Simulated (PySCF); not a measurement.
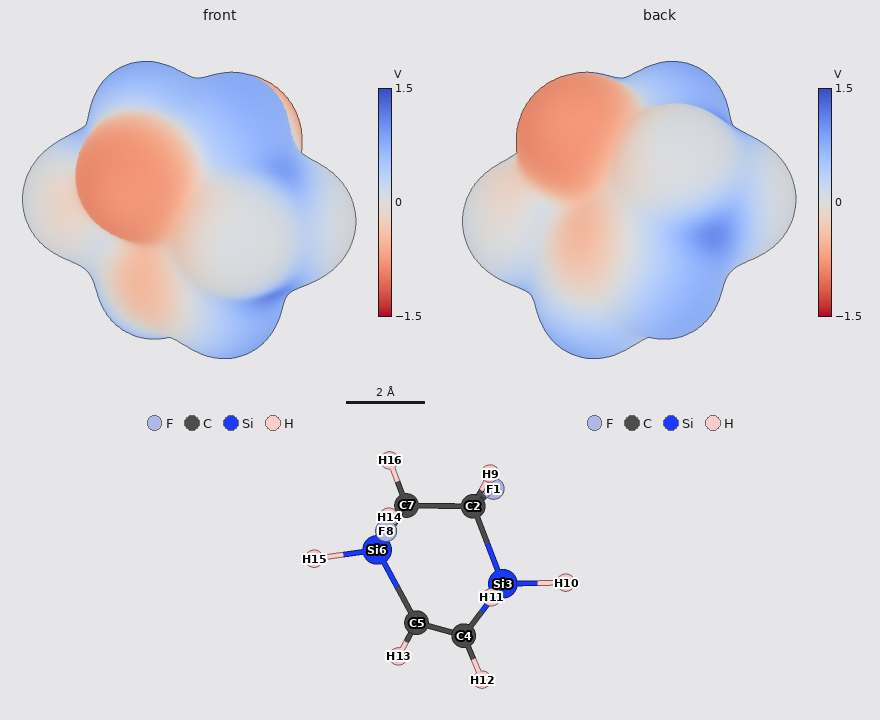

The picture shows: C4H8F2Si2. The molecular electrostatic potential painted on the density surface at 0.001 e/bohr³, seen from the front and from behind; the colour scale runs from red (negative) to blue (positive). The bare structure is drawn below in the same view.

Geometry: GFN2-xTB.

Theory: wB97X-D/def2-SVPD, SCF density, gas phase (PySCF 2.14.0).

The calculation's input:

```
{"job": {"kind": "uv", "xc": "wB97X-D", "basis": "def2-SVPD", "nstates": 8, "ntriplets": 3}, "charge": 0, "multiplicity": 1}
F      0.565980    -1.567083    -1.351675
C     -0.510461    -1.334632    -0.499698
Si    -1.401697     0.276761    -1.055743
C     -0.242852     1.704130    -0.650040
C      0.847737     1.627975     0.114723
Si     1.466202     0.083569     0.996195
C      0.045460    -1.209867     0.908470
F     -0.996089    -0.789230     1.730972
H     -1.155004    -2.216326    -0.596999
H     -1.583057     0.174509    -2.507356
H     -2.674403     0.374325    -0.339548
H     -0.500699     2.661488    -1.093066
H      1.443415     2.524205     0.259300
H      2.651219    -0.484724     0.352559
H      1.684934     0.369603     2.417386
H      0.351717    -2.185757     1.303110
```

Command:

```sh
OMP_NUM_THREADS=1 python probes_run.py task.json out
```

Question: Describe the electrostatic potential map.

Answer: The most negative region (about −0.8 V) lies over F1 and F8, the most positive (about +1.0 V) over Si3 and Si6.

Question: How polar is the molecule by this calculation?

Answer: Its dipole moment is 0.55 D.

Time and hardware: the TDDFT wB97X-D/def2-SVPD run behind this (16 atoms in its input) needed 84 s (wall time) on one thread of Arm Neoverse V1, with a peak memory of 1 GiB. The host was shared with other jobs.
